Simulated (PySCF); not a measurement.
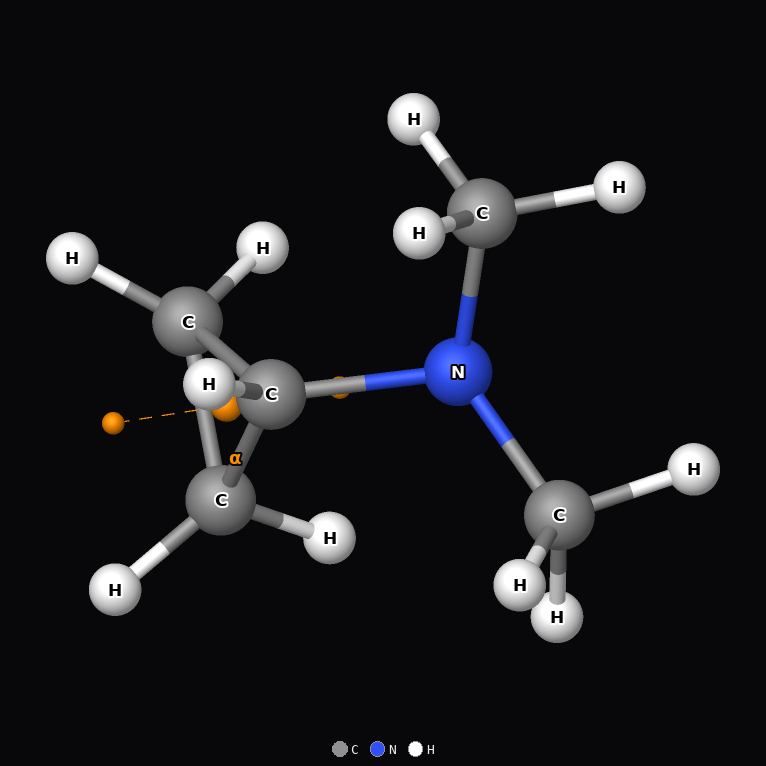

The small points mark where nucleus-independent chemical shifts (NICS) were computed: at the centre of each lettered ring and 1 Å above and below it. Geometry: a frame of a GFN2-xTB molecular-dynamics simulation, not a minimum. Level of theory: GIAO PBE0/pcSseg-1 NMR shielding, non-relativistic, gas phase (PySCF 2.14.0).

Give NICS(0), NICS(1) and the out-of-plane component NICS(1)zz for each ring (means of the two sides).

```
ring  members  NICS(0)  NICS(1)  NICS(1)zz
   α       C3    −40.9     −8.5      −21.4
```

Values in ppm.

The PBE0/pcSseg-1 NMR shielding run behind this (17 atoms in its input) took 18 s on one thread (processor not recorded).
